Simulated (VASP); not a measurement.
# Nb(100), layer by layer

A slab of 9 layers with Nb(100) faces, relaxed. Calculated in VASP with the PBEsol functional (a plane-wave cutoff of 320 eV and 9 × 9 × 1 k-points). The curves give the density of states an atom of a layer. Energies come in steps of 0.2 eV.

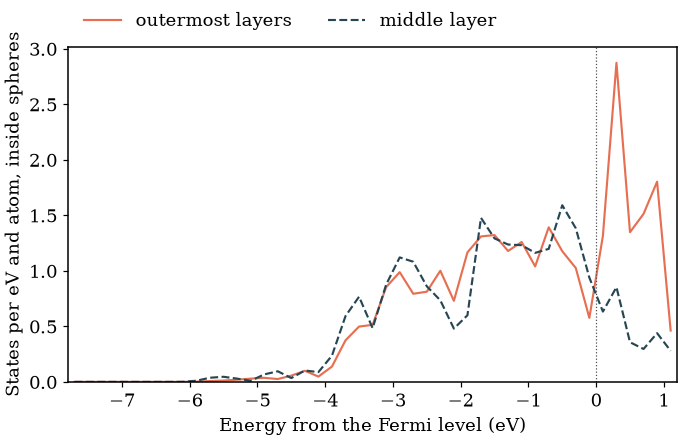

On average between 0 and 1 eV the outermost layers have 1.8 states per eV and atom, the middle layer 0.52.

Measured cost: 88 s on 4 MPI ranks of AMD EPYC 7R43 (Zen 3), shared host (VASP, SCF, PBEsol, Nb, 9 atoms, k-mesh 9×9×1, cutoff 320 eV).
